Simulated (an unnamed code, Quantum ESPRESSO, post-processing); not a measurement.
# BaS(001): dielectric constant from slabs in a field, part 6 of 6

Aim: the dielectric constant along the normal from slabs of two thicknesses in a field, starting with BaS(001), 5 layers.

Quantum ESPRESSO 7.5; plane-wave DFT, PBE, PseudoDojo norm-conserving pseudopotentials; geometry by the unnamed code with PAW datasets.

So far. Step 12 (Relaxed-ion response of the slab in a field, 5 layers): ε = 0.0999 / 0.0046 = 21.53. Step 13 (Geometry from the unnamed code, 9 layers): The relaxation lowers the energy by 2 meV an atom.

**14. Ground state, 9 layers: no field**

Level of this step: plane-wave DFT, PBE, PseudoDojo norm-conserving pseudopotentials (Quantum ESPRESSO 7.5).

File n9.f0.in:

```
&control
  prefix = 'n9.f0'
  outdir = './out'
  pseudo_dir = './pseudo'
  calculation = 'scf'
  tprnfor = .true.
  tefield = .true.
  dipfield = .true.
/
&system
  ibrav = 0
  nat = 18
  ntyp = 2
  ecutwfc = 40
  ecutrho = 160
  occupations = 'fixed'
  edir = 3
  emaxpos = 0.97
  eopreg = 0.04
  eamp = 0.0
/
&electrons
  conv_thr = 1e-10
  mixing_beta = 0.5
  electron_maxstep = 120
/
ATOMIC_SPECIES
  Ba  137.3270  Ba.dojo-sr-pbe-0.4.1-standard.upf
  S   32.0600  S.dojo-sr-pbe-0.4.1-standard.upf
CELL_PARAMETERS angstrom
  4.56083873870000 0.00000000000000 0.00000000000000
  0.00000000000000 4.56083873870000 0.00000000000000
  0.00000000000000 0.00000000000000 41.80000000000000
ATOMIC_POSITIONS crystal
  Ba  0.000000000000 0.000000000000 0.194417311581
  S   0.500000000000 0.500000000000 0.194202370842
  Ba  0.500000000000 0.500000000000 0.269460661041
  S   -0.000000000000 0.000000000000 0.269218874147
  Ba  -0.000000000000 0.000000000000 0.346420416794
  S   0.500000000000 0.500000000000 0.346566758509
  Ba  0.500000000000 0.500000000000 0.423219693331
  S   -0.000000000000 0.000000000000 0.423167134044
  Ba  0.000000000000 0.000000000000 0.499999998639
  S   0.500000000000 0.500000000000 0.500000000263
  Ba  0.500000000000 0.500000000000 0.576780304299
  S   0.000000000000 0.000000000000 0.576832865733
  Ba  0.000000000000 0.000000000000 0.653579580978
  S   0.500000000000 0.500000000000 0.653433242559
  Ba  0.500000000000 0.500000000000 0.730539338619
  S   0.000000000000 0.000000000000 0.730781127846
  Ba  0.000000000000 0.000000000000 0.805582686479
  S   0.500000000000 0.500000000000 0.805797634296
K_POINTS automatic
  4 4 1 0 0 0
```

Run with:

```sh
$ OMP_NUM_THREADS=1 mpirun -n 8 pw.x -nk 1 -in n9.f0.in > n9.f0.out
```

What it wrote:

```text
[banner, memory and clock lines left out]
Program PWSCF v.7.5 starts
[...]
number of electrons       =       144.00
     number of Kohn-Sham states=           72
     kinetic-energy cutoff     =      40.0000  Ry
     charge density cutoff     =     160.0000  Ry
[...]
number of k points=    10
[...]
Dense  grid:   200731 G-vectors     FFT dimensions: (  36,  36, 320)
[...]
negative rho (up, down):  9.717E-05 0.000E+00
[...]
Starting wfcs are   81 randomized atomic wfcs
[...]
negative rho (up, down):  1.185E-08 0.000E+00
[...]
estimated scf accuracy    <       1.91116434 Ry
[...]
estimated scf accuracy    <       0.36528766 Ry
[...]
estimated scf accuracy    <       0.03977360 Ry
[...]
estimated scf accuracy    <       0.04011762 Ry
[...]
estimated scf accuracy    <       0.01783406 Ry
[...]
estimated scf accuracy    <       0.00092863 Ry
[...]
estimated scf accuracy    <       0.00032891 Ry
[...]
estimated scf accuracy    <       0.00003497 Ry
[...]
estimated scf accuracy    <       0.00000476 Ry
[...]
estimated scf accuracy    <       0.00000032 Ry
[...]
estimated scf accuracy    <       0.00000003 Ry
[...]
estimated scf accuracy    <       0.00000001 Ry
[...]
estimated scf accuracy    <          1.2E-09 Ry
[...]
Total length         75.8309 bohr
[...]
estimated scf accuracy    <          3.8E-10 Ry
[...]
Computed dipole along edir(3) :
        Dipole                0.0001 Ry au,          0.0002 Debye
        Dipole field          0.0000 Ry au,
        Potential amp.       -0.0000 Ry
        Total length         75.8309 bohr
[...]
highest occupied level (ev):     2.7249
!    total energy              =    -707.00577201 Ry
     estimated scf accuracy    <          7.9E-11 Ry
[...]
one-electron contribution =   -4595.80060711 Ry
     hartree contribution      =    2338.13010784 Ry
     xc contribution           =    -177.98371863 Ry
     ewald contribution        =    1728.64844588 Ry
     electric field correction =       0.00000000 Ry
     convergence has been achieved in  15 iterations
[...]
Total force =     0.001629     Total SCF correction =     0.000025
[...]
```

This step gave:

| Item | Value |
| --- | --- |
| free energy | -9619.3036 eV |
| dipole along the normal | 4.16e-5 e·Å |
| valence top, on the run's zero | 2.725 eV |

**15. Potential by pp.x, 9 layers**

File n9.f0.pot.in:

```
&inputpp
  prefix = 'n9.f0'
  outdir = './out'
  filplot = 'n9.f0.pot.dat'
  plot_num = 11
/
```

Run with:

```sh
$ OMP_NUM_THREADS=1 mpirun -n 8 pp.x -in n9.f0.pot.in > n9.f0.pot.out
```

This step gave:

| Quantity | Value |
| --- | --- |
| slope of the potential above | 3.54e-4 eV/Å |
| upper vacuum line continued to the top atoms, over the valence top | 4.220 eV |
| slope of the potential below | -1.83e-4 eV/Å |
| lower vacuum line continued to the bottom atoms, over the valence top | 4.221 eV |
| vacuum level at the upper face over the valence top of the mesh | 4.221 eV |
| vacuum level at the lower face over the valence top of the mesh | 4.222 eV |

**16. Self-consistent run, 9 layers: field 0.1 V/Å**

n9.f1.in, as its differences from the input of step 14:

```diff
@@ -1,3 +1,3 @@
 &control
-  prefix = 'n9.f0'
+  prefix = 'n9.f1'
   outdir = './out'
@@ -19,3 +19,3 @@
   eopreg = 0.04
-  eamp = 0.0
+  eamp = 0.00194469
 /
```

Run with:

```sh
$ OMP_NUM_THREADS=1 mpirun -n 8 pw.x -nk 1 -in n9.f1.in > n9.f1.out
```

What it wrote:

```text
[banner, memory and clock lines left out]
Program PWSCF v.7.5 starts
[...]
number of electrons       =       144.00
     number of Kohn-Sham states=           72
     kinetic-energy cutoff     =      40.0000  Ry
     charge density cutoff     =     160.0000  Ry
[...]
number of k points=    10
[...]
Dense  grid:   200731 G-vectors     FFT dimensions: (  36,  36, 320)
[...]
negative rho (up, down):  9.717E-05 0.000E+00
[...]
Starting wfcs are   81 randomized atomic wfcs
[...]
negative rho (up, down):  4.717E-08 0.000E+00
[...]
estimated scf accuracy    <       1.90321423 Ry
[...]
estimated scf accuracy    <       0.36215002 Ry
[...]
estimated scf accuracy    <       0.03853680 Ry
[...]
estimated scf accuracy    <       0.03945471 Ry
[...]
estimated scf accuracy    <       0.01717857 Ry
[...]
estimated scf accuracy    <       0.00140930 Ry
[...]
estimated scf accuracy    <       0.00025920 Ry
[...]
estimated scf accuracy    <       0.00003824 Ry
[...]
estimated scf accuracy    <       0.00000508 Ry
[...]
estimated scf accuracy    <       0.00000037 Ry
[...]
estimated scf accuracy    <       0.00000031 Ry
[...]
estimated scf accuracy    <       0.00000005 Ry
[...]
estimated scf accuracy    <          2.6E-09 Ry
[...]
estimated scf accuracy    <          5.2E-10 Ry
[...]
estimated scf accuracy    <          1.2E-10 Ry
[...]
Computed dipole along edir(3) :
        Dipole                0.5081 Ry au,          1.2915 Debye
        Dipole field          0.0011 Ry au,
        E field amplitude [Ha a.u.]:  1.9447E-03
        Potential amp.        0.1299 Ry
        Total length         75.8309 bohr
[...]
highest occupied level (ev):     2.9995
!    total energy              =    -707.00676003 Ry
     estimated scf accuracy    <          1.7E-11 Ry
[...]
one-electron contribution =   -4595.79469460 Ry
     hartree contribution      =    2338.12440020 Ry
     xc contribution           =    -177.98348815 Ry
     ewald contribution        =    1728.64844588 Ry
     electric field correction =      -0.00142335 Ry
     convergence has been achieved in  16 iterations
[...]
Total force =     0.009023     Total SCF correction =     0.000011
[...]
```

This step gave:

| Quantity | Value |
| --- | --- |
| free energy | -9619.3170 eV |
| dipole along the normal | 0.2689 e·Å |
| valence top, on the run's zero | 2.999 eV |

**17. Electrostatic potential, 9 layers**

File n9.f1.pot.in:

```
&inputpp
  prefix = 'n9.f1'
  outdir = './out'
  filplot = 'n9.f1.pot.dat'
  plot_num = 11
/
```

Run with:

```sh
$ OMP_NUM_THREADS=1 mpirun -n 8 pp.x -in n9.f1.pot.in > n9.f1.pot.out
```

Read from the output:

| Quantity | Value |
| --- | --- |
| slope of the potential above | 0.1003 eV/Å |
| upper vacuum line continued to the top atoms, over the valence top | 4.074 eV |
| slope of the potential below | 0.09976 eV/Å |
| lower vacuum line continued to the bottom atoms, over the valence top | 3.857 eV |

The slope in the vacuum is 0.100 eV/Å for an applied 0.10 V/Å, as it should be.

**18. Clamped-ion dielectric constant from the field inside the slab, 9 layers**

Read from the output:

```
change of slope in the vacuum : 0.09992 eV/Å
polarisability a cell         : 38.74 Å³
sheet polarisability 4πα/A    : 23.41 Å
change of slope inside        : 0.02080 eV/Å
dielectric constant           : 4.805
```

Running mean over one layer period, set to zero at the slab's centre. Table of change of the potential energy, second field less first by z:

| z (Å) | change of the potential energy, second field less first (eV) |
| --- | --- |
| 0.0 | -0.237 |
| 2.5 | -0.669 |
| 5.0 | -0.425 |
| 7.5 | -0.273 |
| 10.0 | -0.225 |
| 12.5 | -0.175 |
| 15.0 | -0.122 |
| 17.5 | -0.0708 |
| 20.0 | -0.0188 |
| 22.5 | 0.0334 |
| 25.0 | 0.0854 |
| 27.5 | 0.137 |
| 30.0 | 0.190 |
| 32.5 | 0.237 |
| 35.0 | 0.300 |
| 37.5 | 0.494 |
| 40.0 | 0.548 |

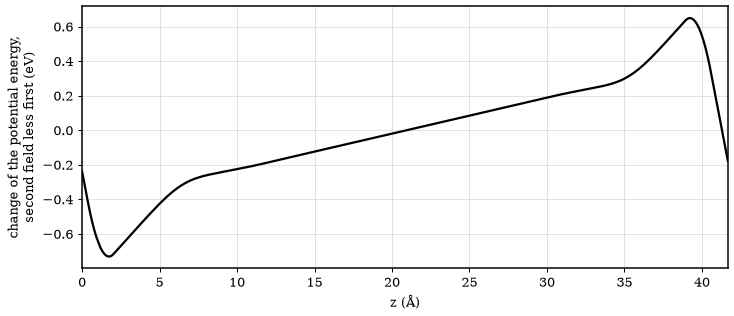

Change of the potential energy, second field less first, plotted against z.

ε = 0.0999 / 0.0208 = 4.80.

**19. By thickness**

The sheet polarisability 4πα/A by layers:

| layers | sheet polarisability 4πα/A (Å) |
| --- | --- |
| 5.00 | 13.2 |
| 9.00 | 23.4 |

The dielectric constant by layers:

| layers | dielectric constant |
| --- | --- |
| 5.00 | 4.78 |
| 9.00 | 4.80 |

**20. Self-consistent run, 5 layers, with ecutwfc = 32, ecutrho = 128, mixing_mode = TF and mixing_beta = 0.1 and more**

How much does a setting matter? One run is repeated with a change.

File n5.f1.w0.in:

```
&control
  prefix = 'n5.f1.w0'
  outdir = './out'
  pseudo_dir = './pseudo'
  calculation = 'scf'
  tprnfor = .true.
  tefield = .true.
  dipfield = .true.
/
&system
  ibrav = 0
  nat = 10
  ntyp = 2
  ecutwfc = 32
  ecutrho = 128
  occupations = 'fixed'
  edir = 3
  emaxpos = 0.97
  eopreg = 0.04
  eamp = 0.00194469
/
&electrons
  conv_thr = 1e-10
  mixing_beta = 0.1
  electron_maxstep = 60
  mixing_mode = 'TF'
/
ATOMIC_SPECIES
  Ba  137.3270  Ba.dojo-sr-pbe-0.4.1-standard.upf
  S   32.0600  S.dojo-sr-pbe-0.4.1-standard.upf
CELL_PARAMETERS angstrom
  4.56083873870000 0.00000000000000 0.00000000000000
  0.00000000000000 4.56083873870000 0.00000000000000
  0.00000000000000 0.00000000000000 28.90000000000000
ATOMIC_POSITIONS crystal
  Ba  -0.000000000000 0.000000000000 0.280164965952
  S   0.500000000000 0.500000000000 0.279807064670
  Ba  0.500000000000 0.500000000000 0.388672194954
  S   -0.000000000000 0.000000000000 0.388408352514
  Ba  0.000000000000 0.000000000000 0.499999995996
  S   0.500000000000 0.500000000000 0.500000002911
  Ba  0.500000000000 0.500000000000 0.611327799255
  S   0.000000000000 0.000000000000 0.611591653419
  Ba  0.000000000000 0.000000000000 0.719835029236
  S   0.500000000000 0.500000000000 0.720192941093
K_POINTS automatic
  4 4 1 0 0 0
```

Run with:

```sh
$ OMP_NUM_THREADS=1 mpirun -n 8 pw.x -nk 1 -in n5.f1.w0.in > n5.f1.w0.out
```

What it wrote:

```text
[banner, memory and clock lines left out]
Program PWSCF v.7.5 starts

          URL

     Presently no symmetry can be used with electric field

     bravais-lattice index     =            0
     lattice parameter (alat)  =       8.6187  a.u.
     unit-cell volume          =    4056.8026 (a.u.)^3
     number of atoms/cell      =           10
     number of atomic types    =            2
     number of electrons       =        80.00
     number of Kohn-Sham states=           40
     kinetic-energy cutoff     =      32.0000  Ry
     charge density cutoff     =     128.0000  Ry
     scf convergence threshold =      1.0E-10
     mixing beta               =       0.1000
     number of iterations used =            8  TF        mixing
     Exchange-correlation= PBE
                           (   1   4   3   4   0   0   0)

     celldm(1)=   8.618736  celldm(2)=   0.000000  celldm(3)=   0.000000
     celldm(4)=   0.000000  celldm(5)=   0.000000  celldm(6)=   0.000000

     crystal axes: (cart. coord. in units of alat)
               a(1) = (   1.000000   0.000000   0.000000 )
               a(2) = (   0.000000   1.000000   0.000000 )
               a(3) = (   0.000000   0.000000   6.336554 )

     reciprocal axes: (cart. coord. in units 2 pi/alat)
               b(1) = (  1.000000  0.000000  0.000000 )
               b(2) = (  0.000000  1.000000  0.000000 )
               b(3) = (  0.000000  0.000000  0.157814 )

     PseudoPot. # 1 for Ba read from file:
     ./pseudo/Ba.dojo-sr-pbe-0.4.1-standard.upf
     Pseudo is Norm-conserving + core correction, Zval = 10.0
     Generated using ONCVPSP code by D. R. Hamann
     Using radial grid of 1958 points,  6 beta functions with:
                l(1) =   0
                l(2) =   0
                l(3) =   1
                l(4) =   1
                l(5) =   2
                l(6) =   2

     PseudoPot. # 2 for S  read from file:
     ./pseudo/S.dojo-sr-pbe-0.4.1-standard.upf
     Pseudo is Norm-conserving + core correction, Zval =  6.0
     Generated using ONCVPSP code by D. R. Hamann
     Using radial grid of 1146 points,  6 beta functions with:
                l(1) =   0
                l(2) =   0
                l(3) =   1
                l(4) =   1
                l(5) =   2
                l(6) =   2

     atomic species   valence    mass     pseudopotential
     Ba               10.00   137.32700     Ba( 1.00)
     S                 6.00    32.06000     S ( 1.00)

     No symmetry found

   Cartesian axes

     site n.     atom                  positions (alat units)
         1        Ba     tau(   1) = (   0.0000000   0.0000000   1.7752804  )
         2        S      tau(   2) = (   0.5000000   0.5000000   1.7730125  )
         3        Ba     tau(   3) = (   0.5000000   0.5000000   2.4628423  )
[...]
total energy              =    -392.72981211 Ry
     estimated scf accuracy    <       0.00014473 Ry

     iteration # 56     ecut=    32.00 Ry     beta= 0.10
     Davidson diagonalization with overlap
     ethr =  1.81E-07,  avg # of iterations =  1.0

     negative rho (up, down):  4.994E-03 0.000E+00

     Adding external electric field

     Computed dipole along edir(3) :
        Dipole                0.3774 Ry au,          0.9593 Debye
        Dipole field          0.0012 Ry au,

        E field amplitude [Ha a.u.]:  1.9447E-03
        Potential amp.        0.0813 Ry
        Total length         52.4286 bohr

     total energy              =    -392.72979584 Ry
     estimated scf accuracy    <       0.00013388 Ry

     iteration # 57     ecut=    32.00 Ry     beta= 0.10
     Davidson diagonalization with overlap
     ethr =  1.67E-07,  avg # of iterations =  1.0

     negative rho (up, down):  3.780E-03 0.000E+00

     Adding external electric field

     Computed dipole along edir(3) :
        Dipole                0.3406 Ry au,          0.8658 Debye
        Dipole field          0.0011 Ry au,

        E field amplitude [Ha a.u.]:  1.9447E-03
        Potential amp.        0.0933 Ry
        Total length         52.4286 bohr

     total energy              =    -392.72973386 Ry
     estimated scf accuracy    <       0.00012236 Ry

     iteration # 58     ecut=    32.00 Ry     beta= 0.10
     Davidson diagonalization with overlap
     ethr =  1.53E-07,  avg # of iterations =  2.3

     negative rho (up, down):  3.189E-03 0.000E+00

     Adding external electric field

     Computed dipole along edir(3) :
        Dipole                0.3386 Ry au,          0.8606 Debye
        Dipole field          0.0010 Ry au,

        E field amplitude [Ha a.u.]:  1.9447E-03
        Potential amp.        0.0939 Ry
        Total length         52.4286 bohr

     total energy              =    -392.72972769 Ry
     estimated scf accuracy    <       0.00010944 Ry

     iteration # 59     ecut=    32.00 Ry     beta= 0.10
     Davidson diagonalization with overlap
     ethr =  1.37E-07,  avg # of iterations =  2.0

     negative rho (up, down):  3.485E-03 0.000E+00

     Adding external electric field

     Computed dipole along edir(3) :
        Dipole                0.3374 Ry au,          0.8577 Debye
        Dipole field          0.0010 Ry au,

        E field amplitude [Ha a.u.]:  1.9447E-03
        Potential amp.        0.0943 Ry
        Total length         52.4286 bohr

     total energy              =    -392.72975306 Ry
     estimated scf accuracy    <       0.00012169 Ry

     iteration # 60     ecut=    32.00 Ry     beta= 0.10
     Davidson diagonalization with overlap
     ethr =  1.37E-07,  avg # of iterations =  1.0

     negative rho (up, down):  3.705E-03 0.000E+00

     Adding external electric field

     Computed dipole along edir(3) :
        Dipole                0.3382 Ry au,          0.8596 Debye
        Dipole field          0.0010 Ry au,

        E field amplitude [Ha a.u.]:  1.9447E-03
        Potential amp.        0.0941 Ry
        Total length         52.4286 bohr

     total energy              =    -392.72975835 Ry
     estimated scf accuracy    <       0.00011966 Ry

     End of self-consistent calculation

     convergence NOT achieved after  60 iterations: stopping

     XML data file, charge density

```

The run ended without convergence. The estimated SCF accuracy went from 1.16 Ry in the first cycle kept to 0.000109 Ry at best and 0.00012 Ry in the last.

More iterations help only where the error still falls; otherwise the mixing, the start or the set-up has to change.

**21. By hand**

A slab of thickness t takes t(1 − 1/ε) off the field's path. Four layers: (23.406 − 13.229) / 12.838 = 0.7927, so ε = 1/(1 − 0.7927) = 4.82.

**22. Outcome**

| Quantity | Value |
| --- | --- |
| clamped-ion dielectric constant, 5 layers | 4.78 |
| clamped-ion dielectric constant, 9 layers | 4.80 |
| relaxed-ion value, 5 layers, two rough readings (polarisability, inner slope) | 18.2, 21.5 |
| sheet polarisability, 5 layers | 13.2 Å |
| sheet polarisability, 9 layers | 23.4 Å |

What this shows: The electronic dielectric constant inside comes to 4.80; with the ions free five layers give only rough readings (PBE, PseudoDojo norm-conserving). Four more layers add 12.84 Å and 10.18 Å of sheet polarisability; 1 − 1/ε = 0.793 then gives ε = 4.82 for the interior, free of the surfaces. With the ions free 4πα/A grows from 13.23 to 15.81 Å. At the thickness that the clamped run implies, 16.73 Å, this is ε = 18.2, with the answer of the surface ions in it; the slope of the inner potential gives 21.5, but that slope is small and hangs on the window of the fit. The cubic lattice constant was set to 6.45 Å, near the PBE value. These functionals tend to put the electronic constant too high, and five layers have little bulk-like interior. Neither relaxed-ion reading is the bulk's static constant.

[Logs are printed without paths, hosts, clocks, repeated set-up lines and the standing remarks that a program may print on its own settings, such as how far it seeks lower states.]

[Hosts, paths, dates, database ids (printed as entryN), source tags and the programs' standing remarks are cut or masked in the printed files.]

[Maps of the electrostatic potential energy from the unnamed code leave out the sawtooth potential of an applied field or a dipole correction, so their vacuum need not be flat; planar profiles and work functions include it.]
